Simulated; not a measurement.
The input:

```
crystal:
  lattice:
    - [4.3289912518, 0.0, 0.0]
    - [0.0, 4.3289912518, 0.0]
    - [0.0, 0.0, 4.3289912518]
  atoms:
    - { symbol: Na, position: [0.5, 0.5, 0.5] }
    - { symbol: Os, position: [0.5, 0.5, 0.0] }
    - { symbol: Os, position: [0.0, 0.5, 0.5] }
    - { symbol: Os, position: [0.5, 0.0, 0.5] }
    - { symbol: Ir, position: [0.0, 0.0, 0.0] }
basis:
  ecutwfc: 420
kpoints:
  mp_grid: { grid: [10, 10, 10] }
  band_path:
    path:
      - [[0.0, 0.0, 0.0], [0.0, 0.5, 0.0], [0.5, 0.5, 0.0], [0.0, 0.0, 0.0], [0.5, 0.5, 0.5], [0.0, 0.5, 0.0]]
      - [[0.5, 0.5, 0.5], [0.5, 0.5, 0.0]]
    npoints: 14
hamiltonian:
  xc: pbe
scf:
  occupations: { method: gaussian, width: 0.1 }
  n_extra_bands: 12
output:
  forces: true
  stress: true
  eigenvalues: true
  populations: true
  dos: { projected: true, de: 0.02, nscf_kmesh: { grid: [12, 12, 12] } }
  bader: true
```

Command:
```bash
dft run input.yaml --threads 1 --pin off --max-ram 2048MiB --backend cpu --events-out ev --progress --plain --runs-dir out
```

What Bader charges does it give?

The Bader charges are Na +0.59 e, Os −0.13 e and Ir −0.21 e. Summed over the cell, Na gives up most (0.6 e) and Os takes most (0.4 e). Ir has the largest basins, 20.4 Å³ on average, and Na the smallest, 4.3 Å³.

The structure is an invented one, so it need not be a known or stable phase. Spin-orbit coupling is left out, which matters for Ir and Os.

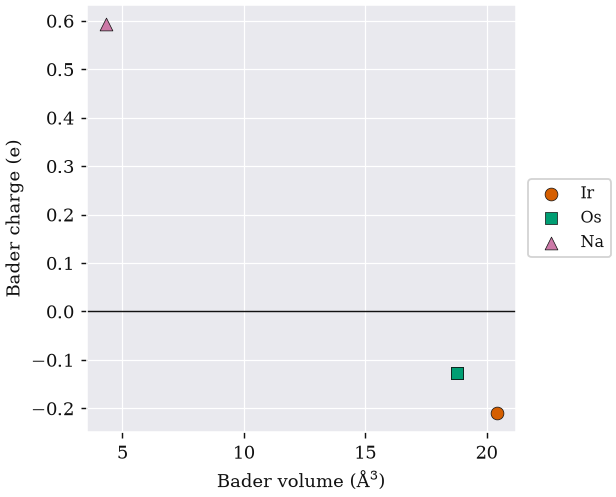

Bader charges of the atoms (positive: electrons lost), against the volumes of their basins.

Run time: the PBE single point behind this (5 atoms in its input) needed 56 s of wall time on one thread of Arm Neoverse V2, with a peak memory of 0.49 GiB. The host was shared with other jobs. The program was a development build.
